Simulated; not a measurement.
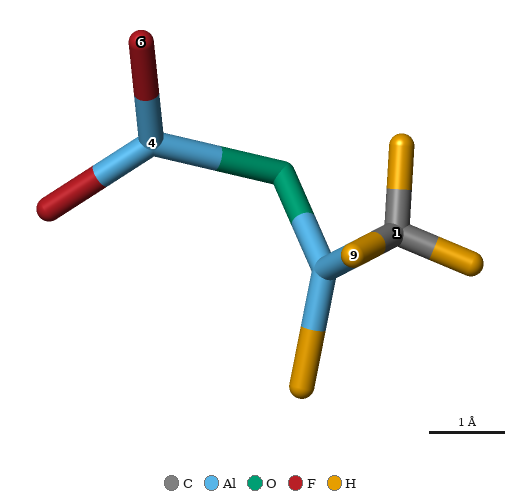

The starting structure (stick view, seen at a tilt; atoms are numbered from 1 in the order of the input). Sticks mark near contacts. Bond lengths as drawn: Al–C 2.01 Å, Al–F 1.75 to 1.78 Å, Al–H 1.62 Å, Al–O 1.85 to 1.92 Å and C–H 1.05 to 1.16 Å.

## Geometry relaxation, with input and output: CH4Al2F2O (part 1 of 2)

System: CH4Al2F2O, SMILES [CH3][AlH][O][Al]([F])[F].
Method: RKS PBE0/STO-3G.

It belongs to a series of runs on one base structure; here: start relaxed. Figures and captions count atoms from 1; the log counts them from 0 in places.

Log:
```
The last accepted step is kept in [file] (removed where the run ends without a failure and the disk answers)
Engine: dft, aarch64-unknown-linux-gnu
Functional definition: PBE0
  parameter a = 0.25
  parameter kappa = 0.804
  parameter beta = 0.06672455060314922
  exchange = (1 - a)*pbe_x(kappa = kappa, mu = beta*pi^2/3) + a*exact_x
  correlation = pbe_c(beta = beta)
these checks for a lower state are left out or cut short: stability, starts, cluster_reference, orbital_swaps, neighbouring_geometries, increment
573 factors; integrals over basis functions are off by at most 4.3e-5 eV
mean field evaluation 1: about -21478.6120 eV, gradient 4.5e1 eV
mean field evaluation 2: about -21461.9454 eV, gradient 9.0e1 eV
mean field evaluation 4: about -21486.4840 eV, gradient 6.7e0 eV
mean field evaluation 8: about -21486.5847 eV, gradient 1.0e-1 eV
mean field evaluation 16: about -21486.5847 eV, gradient 2.1e-6 eV
mean field -21486.58472563 eV, -789.6174245367 hartree, gradient 2.1e-6 eV, S^2 0.000000; 0 other end points of the search recorded, 0 dependent functions left out
the calculation of the forces begins
reference -21486.58474283 eV, -789.6174251686 hartree; 31, 31 occupied and 11, 11 virtual orbitals, 573 factors
relax step   1: F+E_penalty+E_count = -21486.58472563 eV  Δ(F+E_penalty+E_count) = +0.000e0 eV  max|allowed force component| = 4.569e0 eV/Å  Δτ_max = 0.0000 Å  (14 SCF iters, accepted)
these checks for a lower state are left out or cut short: stability, starts, cluster_reference, orbital_swaps, neighbouring_geometries, increment
573 factors; integrals over basis functions are off by at most 4.8e-5 eV
mean field -21488.01680012 eV, -789.6700523036 hartree, gradient 9.7e-7 eV, S^2 0.000000; 0 other end points of the search recorded, 0 dependent functions left out
[... from here on the field's lines of each further geometry are left out, up to the last ...]
relax step   2: F+E_penalty+E_count = -21488.01680012 eV  Δ(F+E_penalty+E_count) = -1.432e0 eV  max|allowed force component| = 2.713e0 eV/Å  Δτ_max = 0.1902 Å  (24 SCF iters, accepted)
relax step   3: F+E_penalty+E_count = -21488.29319844 eV  Δ(F+E_penalty+E_count) = -2.764e-1 eV  max|allowed force component| = 2.090e0 eV/Å  Δτ_max = 0.1794 Å  (23 SCF iters, accepted)
relax step   4: F+E_penalty+E_count = -21488.52399405 eV  Δ(F+E_penalty+E_count) = -2.308e-1 eV  max|allowed force component| = 7.988e-1 eV/Å  Δτ_max = 0.1423 Å  (17 SCF iters, accepted)
relax step   5: F+E_penalty+E_count = -21488.59269974 eV  Δ(F+E_penalty+E_count) = -6.871e-2 eV  max|allowed force component| = 3.468e-1 eV/Å  Δτ_max = 0.1949 Å  (18 SCF iters, accepted)
relax step   6: F+E_penalty+E_count = -21488.63532992 eV  Δ(F+E_penalty+E_count) = -4.263e-2 eV  max|allowed force component| = 4.338e-1 eV/Å  Δτ_max = 0.1953 Å  (18 SCF iters, accepted)
relax step   7: F+E_penalty+E_count = -21488.69100511 eV  Δ(F+E_penalty+E_count) = -5.568e-2 eV  max|allowed force component| = 2.685e-1 eV/Å  Δτ_max = 0.1996 Å  (23 SCF iters, accepted)
relax step   8: F+E_penalty+E_count = -21488.72706525 eV  Δ(F+E_penalty+E_count) = -3.606e-2 eV  max|allowed force component| = 3.363e-1 eV/Å  Δτ_max = 0.1944 Å  (18 SCF iters, accepted)
relax step   9: F+E_penalty+E_count = -21488.74816344 eV  Δ(F+E_penalty+E_count) = -2.110e-2 eV  max|allowed force component| = 7.325e-1 eV/Å  Δτ_max = 0.1920 Å  (17 SCF iters, accepted)
relax step  10: F+E_penalty+E_count = -21488.74159836 eV  Δ(F+E_penalty+E_count) = +6.565e-3 eV  max|allowed force component| = 7.519e-1 eV/Å  Δτ_max = 0.1456 Å  (18 SCF iters, rejected (line search))
relax step  11: F+E_penalty+E_count = -21488.77529987 eV  Δ(F+E_penalty+E_count) = -2.714e-2 eV  max|allowed force component| = 3.245e-1 eV/Å  Δτ_max = 0.0707 Å  (17 SCF iters, accepted)
relax step  12: F+E_penalty+E_count = -21488.78633884 eV  Δ(F+E_penalty+E_count) = -1.104e-2 eV  max|allowed force component| = 1.838e-1 eV/Å  Δτ_max = 0.0675 Å  (17 SCF iters, accepted)
relax step  13: F+E_penalty+E_count = -21488.80184209 eV  Δ(F+E_penalty+E_count) = -1.550e-2 eV  max|allowed force component| = 1.302e-1 eV/Å  Δτ_max = 0.1252 Å  (17 SCF iters, accepted)
relax step  14: F+E_penalty+E_count = -21488.80769113 eV  Δ(F+E_penalty+E_count) = -5.849e-3 eV  max|allowed force component| = 1.656e-1 eV/Å  Δτ_max = 0.1286 Å  (17 SCF iters, accepted)
relax step  15: F+E_penalty+E_count = -21488.80812356 eV  Δ(F+E_penalty+E_count) = -4.324e-4 eV  max|allowed force component| = 1.339e-1 eV/Å  Δτ_max = 0.0584 Å  (18 SCF iters, accepted)
relax step  16: F+E_penalty+E_count = -21488.81082177 eV  Δ(F+E_penalty+E_count) = -2.698e-3 eV  max|allowed force component| = 7.949e-2 eV/Å  Δτ_max = 0.0229 Å  (18 SCF iters, accepted)
relax step  17: F+E_penalty+E_count = -21488.81128122 eV  Δ(F+E_penalty+E_count) = -4.594e-4 eV  max|allowed force component| = 1.980e-2 eV/Å  Δτ_max = 0.0165 Å  (18 SCF iters, accepted)
relax step  18: F+E_penalty+E_count = -21488.81176729 eV  Δ(F+E_penalty+E_count) = -4.861e-4 eV  max|allowed force component| = 4.566e-2 eV/Å  Δτ_max = 0.0406 Å  (18 SCF iters, accepted)
relax step  19: F+E_penalty+E_count = -21488.81226641 eV  Δ(F+E_penalty+E_count) = -4.991e-4 eV  max|allowed force component| = 1.565e-1 eV/Å  Δτ_max = 0.0924 Å  (18 SCF iters, accepted)
relax step  20: F+E_penalty+E_count = -21488.81281897 eV  Δ(F+E_penalty+E_count) = -5.526e-4 eV  max|allowed force component| = 1.333e-1 eV/Å  Δτ_max = 0.0250 Å  (18 SCF iters, accepted)
relax step  21: F+E_penalty+E_count = -21488.81401149 eV  Δ(F+E_penalty+E_count) = -1.193e-3 eV  max|allowed force component| = 1.251e-1 eV/Å  Δτ_max = 0.0909 Å  (18 SCF iters, accepted)
relax step  22: F+E_penalty+E_count = -21488.81492913 eV  Δ(F+E_penalty+E_count) = -9.176e-4 eV  max|allowed force component| = 1.896e-1 eV/Å  Δτ_max = 0.0855 Å  (18 SCF iters, accepted)
relax step  23: F+E_penalty+E_count = -21488.81635056 eV  Δ(F+E_penalty+E_count) = -1.421e-3 eV  max|allowed force component| = 1.867e-1 eV/Å  Δτ_max = 0.0644 Å  (17 SCF iters, accepted)
relax step  24: F+E_penalty+E_count = -21488.81050972 eV  Δ(F+E_penalty+E_count) = +5.841e-3 eV  max|allowed force component| = 5.300e-1 eV/Å  Δτ_max = 0.2000 Å  (21 SCF iters, rejected (line search))
relax step  25: F+E_penalty+E_count = -21488.81974456 eV  Δ(F+E_penalty+E_count) = -3.394e-3 eV  max|allowed force component| = 3.707e-2 eV/Å  Δτ_max = 0.1000 Å  (18 SCF iters, accepted)
relax step  26: F+E_penalty+E_count = -21488.82192033 eV  Δ(F+E_penalty+E_count) = -2.176e-3 eV  max|allowed force component| = 6.498e-2 eV/Å  Δτ_max = 0.0975 Å  (18 SCF iters, accepted)
relax step  27: F+E_penalty+E_count = -21488.82248265 eV  Δ(F+E_penalty+E_count) = -5.623e-4 eV  max|allowed force component| = 2.958e-1 eV/Å  Δτ_max = 0.1463 Å  (18 SCF iters, accepted)
relax step  28: F+E_penalty+E_count = -21488.82838199 eV  Δ(F+E_penalty+E_count) = -5.899e-3 eV  max|allowed force component| = 2.240e-2 eV/Å  Δτ_max = 0.0825 Å  (18 SCF iters, accepted)
relax step  29: F+E_penalty+E_count = -21488.83051342 eV  Δ(F+E_penalty+E_count) = -2.131e-3 eV  max|allowed force component| = 1.085e-1 eV/Å  Δτ_max = 0.1032 Å  (17 SCF iters, accepted)
relax step  30: F+E_penalty+E_count = -21488.82979182 eV  Δ(F+E_penalty+E_count) = +7.216e-4 eV  max|allowed force component| = 2.176e-1 eV/Å  Δτ_max = 0.0968 Å  (17 SCF iters, rejected (line search))
relax step  31: F+E_penalty+E_count = -21488.83183163 eV  Δ(F+E_penalty+E_count) = -1.318e-3 eV  max|allowed force component| = 6.651e-2 eV/Å  Δτ_max = 0.0474 Å  (18 SCF iters, accepted)
relax step  32: F+E_penalty+E_count = -21488.83266005 eV  Δ(F+E_penalty+E_count) = -8.284e-4 eV  max|allowed force component| = 8.586e-2 eV/Å  Δτ_max = 0.0752 Å  (18 SCF iters, accepted)
relax step  33: F+E_penalty+E_count = -21488.83279891 eV  Δ(F+E_penalty+E_count) = -1.389e-4 eV  max|allowed force component| = 4.803e-2 eV/Å  Δτ_max = 0.0371 Å  (18 SCF iters, accepted)
relax step  34: F+E_penalty+E_count = -21488.83325803 eV  Δ(F+E_penalty+E_count) = -4.591e-4 eV  max|allowed force component| = 2.910e-2 eV/Å  Δτ_max = 0.0165 Å  (18 SCF iters, accepted)
the calculation of the forces begins
reference -21488.83338637 eV, -789.7000612947 hartree; 31, 31 occupied and 11, 11 virtual orbitals, 576 factors
relax step  35: F+E_penalty+E_count = -21488.83336945 eV  Δ(F+E_penalty+E_count) = -1.114e-4 eV  max|allowed force component| = 4.182e-2 eV/Å  Δτ_max = 0.0173 Å  (18 SCF iters, accepted)
these checks for a lower state are left out or cut short: stability, starts, cluster_reference, orbital_swaps, neighbouring_geometries, increment
576 factors; integrals over basis functions are off by at most 4.5e-5 eV
mean field -21488.83348154 eV, -789.7000647920 hartree, gradient 1.8e-6 eV, S^2 0.000000; 0 other end points of the search recorded, 0 dependent functions left out
the calculation of the forces begins
reference -21488.83349846 eV, -789.7000654138 hartree; 31, 31 occupied and 11, 11 virtual orbitals, 576 factors
relax step  36: F+E_penalty+E_count = -21488.83348154 eV  Δ(F+E_penalty+E_count) = -1.121e-4 eV  max|allowed force component| = 1.516e-2 eV/Å  Δτ_max = 0.0133 Å  (19 SCF iters, accepted)
```

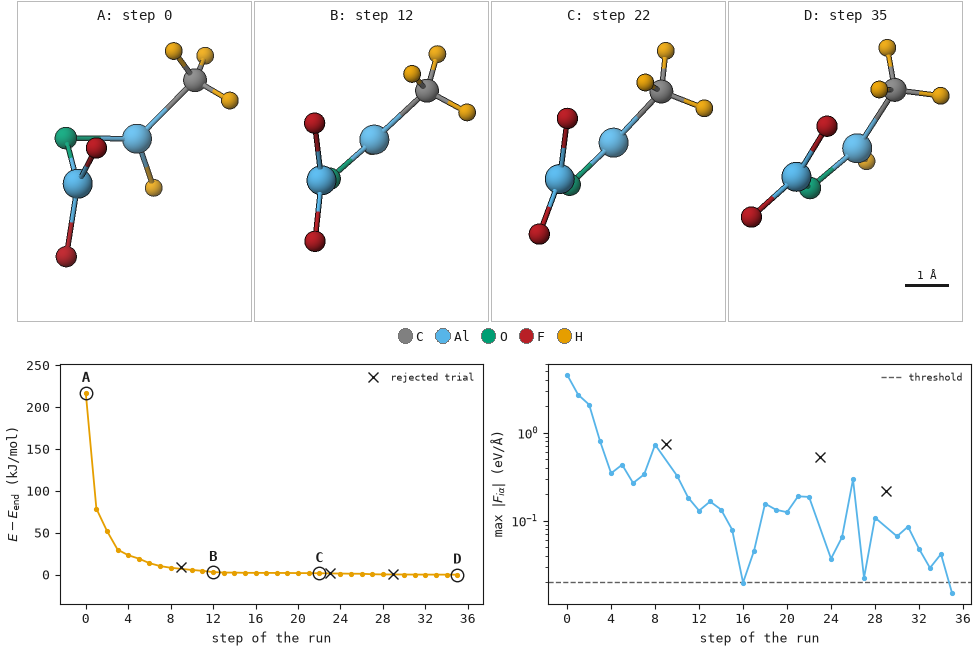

Frames of the relaxation (ball-and-stick view, seen at a tilt) above the curves, on which the letters mark them (the first geometry is step 0 here and step 1 in the log).

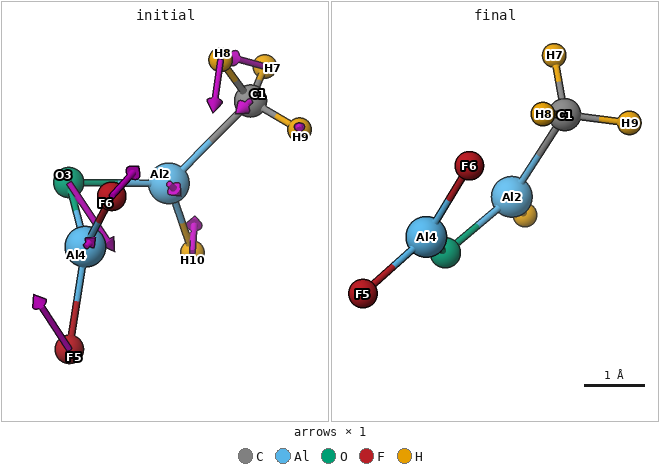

Before (left) and after (right) the relaxation, at one scale (ball-and-stick view, seen at a tilt). The pink arrows give the displacements, at true length. The energy falls by 217.0 kJ/mol in 35 geometry steps. The largest force component goes from 4.6 to 0.015 eV/Å. The line search rejected the trial steps at points 9, 23, 29 (counted from 0) and went back. O3 moves most after the best rigid fit: 1.43 Å. By element the largest moves are O 1.43 Å, F 1.33 Å, H 1.04 Å, C 0.43 Å, Al 0.40 Å. Among the contacts that change: O3–Al4 1.922 → 1.677 Å, Al2–O3 1.849 → 1.678 Å, Al4–F6 1.783 → 1.634 Å, Al2–H10 1.617 → 1.495 Å. Among the angles that change: Al2–O3–Al4 101.8° → 121.2°, H7–C1–H9 114.5° → 106.6°, C1–Al2–H10 118.8° → 125.1°. (Atoms are counted from 1 in the order of the input.)

```
Total energy: -21488.83349846 eV, -789.7000654138 hartree
Atom 0 at    -0.189103    -1.229399    -0.844689 Å, force    -0.001272     0.000167    -0.001470 eV/Å
Atom 1 at    -0.342432    -0.816964     1.013034 Å, force    -0.003168     0.005437     0.000678 eV/Å
Atom 2 at    -0.002698     0.757434     1.483557 Å, force    -0.001186    -0.010304     0.006038 eV/Å
Atom 3 at     0.453671     1.918646     0.363091 Å, force     0.008889     0.014862    -0.015159 eV/Å
Atom 4 at     0.806794     3.426036     0.859506 Å, force    -0.004974    -0.008223     0.001002 eV/Å
Atom 5 at     0.561107     1.598002    -1.236021 Å, force    -0.000771     0.000148     0.006793 eV/Å
Atom 6 at    -1.129564    -1.589899    -1.272951 Å, force     0.001910     0.000549     0.001371 eV/Å
Atom 7 at     0.106797    -0.326458    -1.399735 Å, force     0.000782    -0.004369     0.001001 eV/Å
Atom 8 at     0.560482    -2.002123    -1.042095 Å, force    -0.001337     0.002646    -0.000221 eV/Å
Atom 9 at    -0.742054    -1.786475     2.079203 Å, force     0.001127    -0.000913    -0.000032 eV/Å
Dipole moment:    -0.013155    -0.032694     0.029762 e Å
Checks for a lower state left out: stability, starts, cluster_reference, orbital_swaps, neighbouring_geometries, increment
```

Trajectory as extended XYZ (Å, eV, eV/Å), 21 of the 36 frames kept, from step=1 to step=36:
```
10
Properties=species:S:1:pos:R:3:forces:R:3 step=1 energy=-21486.58473
C    -0.2313   -1.6395   -0.9464   -3.1203   4.1256   0.6983
Al   -0.4084   -0.6005    0.7594   -0.0914   1.3054   0.4618
O    -1.1545    1.0915    0.7733    4.5688  -0.6066  -0.6654
Al    0.3836    2.2033    0.4671   -0.9509  -0.7021  -0.5515
F     1.2912    2.8066    1.8305   -1.6661  -1.0259  -2.6820
F     0.7554    2.6402   -1.2210   -0.7298  -0.8424   3.8745
H    -0.8266   -2.5386   -0.8759    0.0713  -0.6246  -0.2984
H    -0.6609   -0.9557   -1.7821    0.9254  -1.7278   1.4449
H     0.7879   -1.8054   -1.1334    1.8234  -0.7995  -0.5646
H     0.1466   -1.2531    2.1314   -0.8304   0.8979  -1.7176
10
Properties=species:S:1:pos:R:3:forces:R:3 step=3 energy=-21488.29320
C    -0.2490   -1.4953   -0.8784    0.7832  -0.9529  -0.3025
Al   -0.3176   -0.5430    0.7526   -0.7361   0.1399  -0.6828
O    -0.9856    1.0062    0.7555    0.1041  -0.0407  -0.0019
Al    0.2697    2.0756    0.4624    2.0905   1.8365  -0.3580
F     1.2235    2.6972    1.7172   -1.2784  -0.7182  -1.5510
F     0.7272    2.5267   -1.0989   -0.6298  -0.4664   1.8226
H    -0.8176   -2.4341   -0.8398    0.0094   0.1016   0.1357
H    -0.6286   -0.9575   -1.7362   -0.2274   0.4204  -0.3610
H     0.7835   -1.8027   -1.1500   -0.4928   0.2179   0.2461
H     0.0774   -1.1242    2.0185    0.3774  -0.5381   1.0528
10
Properties=species:S:1:pos:R:3:forces:R:3 step=5 energy=-21488.59270
C    -0.2386   -1.5106   -0.9008    0.0954   0.0855   0.2613
Al   -0.3471   -0.6208    0.7965   -0.3468  -0.2885  -0.0821
O    -0.7815    0.9930    0.8696    0.2505   0.1365  -0.0206
Al    0.3695    2.1272    0.4325   -0.0538   0.1758  -0.0387
F     1.2688    2.8559    1.5800   -0.0576  -0.0272  -0.1241
F     0.5462    2.6032   -1.1159    0.0096   0.0031   0.1214
H    -0.8208   -2.4380   -0.9123    0.0202   0.0157   0.0209
H    -0.5579   -0.9190   -1.7652   -0.0007   0.0544   0.1192
H     0.8019   -1.7971   -1.0787    0.0636  -0.1149  -0.1539
H    -0.1575   -1.3452    2.0971    0.0197  -0.0403  -0.1035
10
Properties=species:S:1:pos:R:3:forces:R:3 step=6 energy=-21488.63533
C    -0.2157   -1.5041   -0.8885    0.0176  -0.0626   0.1046
Al   -0.3809   -0.6833    0.8378   -0.0963  -0.2069   0.1177
O    -0.6788    0.9569    0.9394    0.4338   0.2694  -0.0285
Al    0.3878    2.1410    0.4091   -0.1460   0.0228   0.1279
F     1.3250    2.9568    1.4719   -0.1891  -0.2032  -0.1717
F     0.4381    2.6474   -1.1394   -0.0297  -0.0793   0.1042
H    -0.8372   -2.4077   -0.9729    0.1023   0.1890   0.0091
H    -0.4771   -0.8483   -1.7301    0.0256  -0.0822   0.1702
H     0.8192   -1.8311   -1.0490   -0.0498  -0.0189  -0.0801
H    -0.2974   -1.4786    2.1245   -0.0684   0.1720  -0.3534
```

The PBE0/STO-3G relaxation behind this (10 atoms in its input) took 87 s (wall time) on one thread of Arm Neoverse V1, with a peak memory of 0.14 GiB. Launch command: `dft run input.yaml --threads 1 --pin off --max-ram 2048MiB --backend cpu --events-out ev --progress --plain --runs-dir out`. The host was shared, so the time is rough. The program was a development build.
